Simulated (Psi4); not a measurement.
**Run report: BPH₅, single-point calculation**

System: BPH₅, multiplicity 2.
Method: wB97X-D/6-31G**, UKS (Psi4 1.11).

The geometry was optimised with wB97X-D/6-31G**.

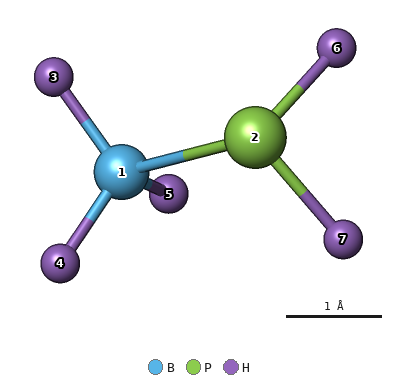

**Figure 1.** The structure (ball-and-stick view, seen at a tilt; atoms are numbered from 1 in the order of the input). Bond lengths as drawn: B–H 1.23 Å, B–P 2.02 Å and H–P 1.43 Å.

Summary

- outcome: converged
- total energy: −369.088422 hartree
- dispersion energy: −0.001661 hartree
- basis functions: 59
- ⟨S²⟩: 0.755
- dipole moment: 3.68 D
- hardware: 1 thread of Intel Xeon (Granite Rapids), 16 GiB of memory available, shared host
- wall time: 5.1 s
- peak memory: 0.46 GiB

Input (input.dat)
```
memory 1600 MB

molecule {
  0 2
  B     -0.518323    -0.531750    -0.375307
  P      0.701495     0.305592     0.997688
  H     -1.607948    -0.669187     0.176384
  H     -0.036571    -1.632874    -0.632120
  H     -0.613312     0.159464    -1.383763
  H      0.231593     1.657407     1.045334
  H      1.844773     0.668328     0.215490
}

set globals {
  basis     6-31G**
  reference uks
}

e, wfn = energy("wb97x-d", return_wfn=True)
```

Launch command:
```bash
psi4 input.dat output.dat -n 1
```

Log
```
Psi4 1.11 release

   => Loading Basis Set <=

    Name: 6-31G**
    Role: ORBITAL
    Keyword: BASIS

   => WB97X-D: Empirical Dispersion <=

    Chai and Head-Gordon Dispersion Correction

        s6 =       1.000000

         ---------------------------------------------------------
                                   SCF
                              UKS Reference
                        1 Threads,   1525 MiB Core
         ---------------------------------------------------------

  ==> Geometry <==

    Molecular point group: c1
    Full point group: C1

    Geometry (in Angstrom), charge = 0, multiplicity = 2:

       Center              X                  Y                   Z               Mass
    ------------   -----------------  -----------------  -----------------  -----------------
         B           -0.855157102640    -0.612471604179    -0.932215913435    11.009305360000
         P            0.364660897360     0.224870395821     0.440779086565    30.973761998420
         H           -1.944782102640    -0.749908604179    -0.380524913435     1.007825032230
         H           -0.373405102640    -1.713595604179    -1.189028913435     1.007825032230
         H           -0.950146102640     0.078742395821    -1.940671913435     1.007825032230
         H           -0.105241102640     1.576685395821     0.488425086565     1.007825032230
         H            1.507938897360     0.587606395821    -0.341418913435     1.007825032230

  Running in c1 symmetry.

  Rotational constants: A =      2.13122  B =      0.34734  C =      0.34397 [cm^-1]
  Rotational constants: A =  63892.35533  B =  10413.05849  C =  10311.89571 [MHz]
  Nuclear repulsion =   50.117967186980614

  Charge       = 0
  Multiplicity = 2
  Electrons    = 25
  Nalpha       = 13
  Nbeta        = 12

  ==> Algorithm <==

  SCF Algorithm Type is DF.
  DIIS enabled.
  MOM disabled.
  Fractional occupation disabled.
  Guess Type is SAD.
  Energy threshold   = 1.00e-06
  Density threshold  = 1.00e-06
  Integral threshold = 1.00e-12

  ==> Primary Basis <==

  Basis Set: 6-31G**
    Blend: 6-31G**
    Number of shells: 29
    Number of basis functions: 59
    Number of Cartesian functions: 59
    Spherical Harmonics?: false
    Max angular momentum: 2

  ==> DFT Potential <==

   => LibXC <=

    Version 7.1.2

   => Composite Functional: WB97X-D <=

    wB97X-D Hyb-GGA Exchange-Correlation Functional

    Deriv               =              1
    GGA                 =           TRUE
    Meta                =          FALSE

    Exchange Hybrid     =           TRUE
    MP2 Hybrid          =          FALSE

   => Exchange-Correlation Functionals <=

    1.0000   wB97X-D range-separated functional

   => Exact (HF) Exchange <=

    0.7780            HF,LR [omega = 0.2000]
    0.2220               HF

   => LibXC Density Thresholds  <==

    XC_HYB_GGA_XC_WB97X_D:  1.00E-14

   => Molecular Quadrature <=

    Radial Scheme          =       TREUTLER
    Pruning Scheme         =           NONE
    Nuclear Scheme         =       TREUTLER

    Blocking Scheme        =         OCTREE
    BS radius alpha        =              1
    Pruning alpha          =              1
    Radial Points          =             75
    Spherical Points       =            302
    Total Points           =         151707
    Total Blocks           =           1179
    Max Points             =            256
    Max Functions          =             59
    Weights Tolerance      =       1.00E-15

   => Loading Basis Set <=

    Name: (6-31G** AUX)
    Role: JKFIT
    Keyword: DF_BASIS_SCF

  ==> Integral Setup <==

  DFHelper Memory: AOs need 0.028 GiB; user supplied 0.899 GiB.
  SCF_SUBTYPE=INCORE selected. In-core MEM_DF algorithm will be used.
  Using in-core AOs.

  ==> MemDFJK: Density-Fitted J/K Matrices <==

    J tasked:                   Yes
    K tasked:                   Yes
    wK tasked:                  Yes
    Omega:                2.000E-01
    Memory [MiB]:               920
    Algorithm:                 Core
    Schwarz Cutoff:           1E-12
    Mask sparsity (%):       0.1149
    Fitting Condition:        1E-10

   => Auxiliary Basis Set <=

  Basis Set: (6-31G** AUX)
    Blend: CC-PVDZ-JKFIT
    Number of shells: 105
    Number of basis functions: 336
    Number of Cartesian functions: 336
    Spherical Harmonics?: false
    Max angular momentum: 3

  Cached 100.0% of DFT collocation blocks in 0.219 [GiB].

  Minimum eigenvalue in the overlap matrix is 6.9556543170E-03.
  Reciprocal condition number of the overlap matrix is 1.1795584290E-03.
    Using symmetric orthogonalization.

  ==> Pre-Iterations <==

  SCF Guess: Superposition of Atomic Densities via on-the-fly atomic UHF (no occupation information).

   -------------------------
    Irrep   Nso     Nmo
   -------------------------
     A         59      59
   -------------------------
    Total      59      59
   -------------------------

  ==> Iterations <==

                           Total Energy        Delta E     RMS |[F,P]|

   @DF-UKS iter SAD:  -368.45771522868739   -3.68458e+02   0.00000e+00
   @DF-UKS iter   1:  -369.00495379301896   -5.47239e-01   5.36316e-03 ADIIS/DIIS
   @DF-UKS iter   2:  -369.05123778311412   -4.62840e-02   3.67942e-03 ADIIS/DIIS
   @DF-UKS iter   3:  -369.08530096556115   -3.40632e-02   4.71982e-04 ADIIS/DIIS
   @DF-UKS iter   4:  -369.08660882970082   -1.30786e-03   2.20502e-04 ADIIS/DIIS
   @DF-UKS iter   5:  -369.08738168503197   -7.72855e-04   1.44226e-04 ADIIS/DIIS
   @DF-UKS iter   6:  -369.08794971359907   -5.68029e-04   9.23839e-05 DIIS
   @DF-UKS iter   7:  -369.08835564346191   -4.05930e-04   4.17977e-05 DIIS
   @DF-UKS iter   8:  -369.08841468852404   -5.90451e-05   1.50868e-05 DIIS
   @DF-UKS iter   9:  -369.08842127531187   -6.58679e-06   6.10189e-06 DIIS
   @DF-UKS iter  10:  -369.08842190693173   -6.31620e-07   2.58543e-06 DIIS
   @DF-UKS iter  11:  -369.08842203678233   -1.29851e-07   1.43815e-06 DIIS
   @DF-UKS iter  12:  -369.08842207376614   -3.69838e-08   3.46006e-07 DIIS
  Energy and wave function converged.

  ==> Post-Iterations <==

   Electrons on quadrature grid:
      Nalpha   =   13.0000019437 ; deviation = 1.944e-06
      Nbeta    =   12.0000048707 ; deviation = 4.871e-06
      Ntotal   =   25.0000068144 ; deviation = 6.814e-06

   @Spin Contamination Metric:   5.174268406E-03
   @S^2 Expected:                7.500000000E-01
   @S^2 Observed:                7.551742684E-01
   @S   Expected:                5.000000000E-01
   @S   Observed:                5.000000000E-01

    Orbital Energies [Eh]
    ---------------------

    Alpha Occupied:

       1A    -77.305662     2A     -6.816104     3A     -6.738685
       4A     -4.890396     5A     -4.884655     6A     -4.882208
       7A     -0.789175     8A     -0.589410     9A     -0.511310
      10A     -0.457828    11A     -0.390054    12A     -0.376804
      13A     -0.372587

    Alpha Virtual:

      14A      0.073792    15A      0.098473    16A      0.159363
      17A      0.237026    18A      0.240140    19A      0.270442
      20A      0.345365    21A      0.352451    22A      0.366077
      23A      0.472450    24A      0.517582    25A      0.538581
      26A      0.543834    27A      0.682915    28A      0.719535
      29A      0.730216    30A      0.747495    31A      0.811953
      32A      0.986836    33A      0.999371    34A      1.026152
      35A      1.048870    36A      1.128287    37A      1.187104
      38A      1.333779    39A      1.336756    40A      1.790406
      41A      1.815805    42A      1.832165    43A      2.067219
      44A      2.116042    45A      2.144345    46A      2.219288
      47A      2.244942    48A      2.353255    49A      2.358069
      50A      2.534417    51A      2.688594    52A      2.700778
      53A      2.711538    54A      2.798457    55A      3.052002
      56A      3.264175    57A      3.286689    58A      3.578652
      59A      3.740518

    Beta Occupied:

       1A    -77.302086     2A     -6.815204     3A     -6.735135
       4A     -4.882270     5A     -4.880127     6A     -4.878736
       7A     -0.760039     8A     -0.573469     9A     -0.504233
      10A     -0.425050    11A     -0.372041    12A     -0.371148

    Beta Virtual:

      13A     -0.130984    14A      0.083833    15A      0.119755
      16A      0.168110    17A      0.240440    18A      0.246975
      19A      0.277211    20A      0.347493    21A      0.362269
      22A      0.381875    23A      0.480677    24A      0.522389
      25A      0.544655    26A      0.556103    27A      0.702238
      28A      0.734206    29A      0.755124    30A      0.781803
      31A      0.834649    32A      1.000357    33A      1.000494
      34A      1.031774    35A      1.055306    36A      1.139871
      37A      1.193862    38A      1.341249    39A      1.347687
      40A      1.807379    41A      1.827804    42A      1.834171
      43A      2.068060    44A      2.119885    45A      2.151178
      46A      2.222140    47A      2.247619    48A      2.361579
      49A      2.365582    50A      2.540488    51A      2.698314
      52A      2.703963    53A      2.714316    54A      2.802229
      55A      3.059417    56A      3.274807    57A      3.287868
      58A      3.595388    59A      3.750607

    Final Occupation by Irrep:
              A
    DOCC [    12 ]
    SOCC [     1 ]
    NA   [    13 ]
    NB   [    12 ]

  @DF-UKS Final Energy:  -369.08842207376614

   => Energetics <=

    Nuclear Repulsion Energy =             50.1179671869806143
    One-Electron Energy =                -606.7532858703809779
    Two-Electron Energy =                 208.2526766028498741
    DFT Exchange-Correlation Energy =     -20.7041188291954192
    Empirical Dispersion Energy =          -0.0016611640202684
    VV10 Nonlocal Energy =                  0.0000000000000000
    Total Energy =                       -369.0884220737661394

  UHF NO Occupations:
  HONO-2 :   11  A 1.9997083
  HONO-1 :   12  A 1.9980125
  HONO-0 :   13  A 1.0000000
  LUNO+0 :   14  A 0.0019875
  LUNO+1 :   15  A 0.0002917
  LUNO+2 :   16  A 0.0001631
  LUNO+3 :   17  A 0.0000929

Computation Completed

Properties will be evaluated at   0.000000,   0.000000,   0.000000 [a0]

Properties computed using the SCF density matrix

 Multipole Moments:

 ------------------------------------------------------------------------------------
     Multipole            Electronic (a.u.)      Nuclear  (a.u.)        Total (a.u.)
 ------------------------------------------------------------------------------------

 L = 1.  Multiply by 2.5417464519 to convert [e a0] to [Debye]
 Dipole X            :          2.1733142           -1.2689654            0.9043488
 Dipole Y            :          0.6493283            0.1705060            0.8198343
 Dipole Z            :          3.4501137           -2.6694514            0.7806624
 Magnitude           :                                                    1.4489336

 ------------------------------------------------------------------------------------

	total time  =          4 seconds =       0.07 minutes

    Psi4 run time: 0:00:04.13
```
